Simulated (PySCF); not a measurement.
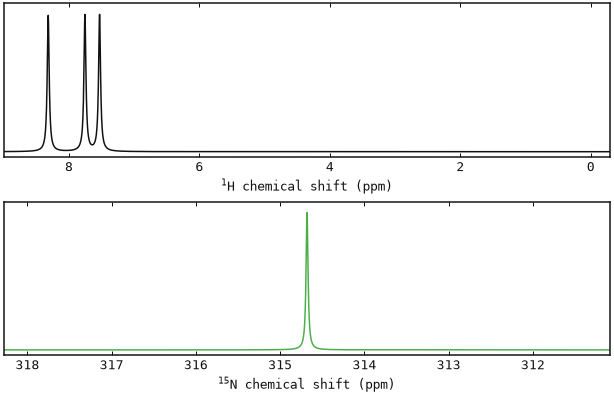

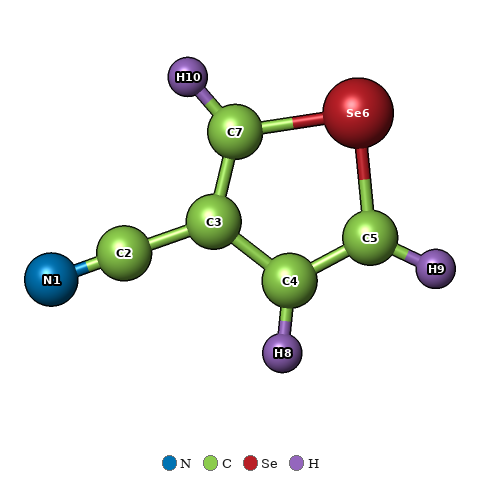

Spectrum and numbered structure of C₅H₃NSe, SMILES N#Cc1cc[se]c1. GIAO shifts, PBE0/pcSseg-1 in PySCF 2.14.0, at a GFN2-xTB geometry (no frequency check), against TMS for ¹H and NH₃ for ¹⁵N computed at the same level (¹⁵N: a single molecule, while the usual scales start at liquid NH₃ or nitromethane; multiply bonded nitrogen can come out tens of ppm too deshielded). Gas phase, fully decoupled, line heights follow the number of nuclei, widths are arbitrary (no quadrupolar broadening); values of one conformer, averaged over methyl-type rotors and exact or near symmetry.

Q: Which ¹H nuclei are the least shielded, and which the most?

A: Least shielded: H10 at 8.32 ppm. Most shielded: H8 at 7.53 ppm.

Q: Where does the ¹⁵N line lie?

A: At 314.7 ppm (N1).

Caveats: the tight-binding geometry is rougher than a DFT one and adds to the error; relativity, spin-orbit coupling included, is left out, which matters for Se nuclei and their neighbours.

Timing: the PBE0/pcSseg-1 NMR shielding run behind this (10 atoms in its input) took 29 s (wall time) on one thread of Arm Neoverse N1, with a peak memory of 0.71 GiB. The host was shared with other jobs, which can slow a run.
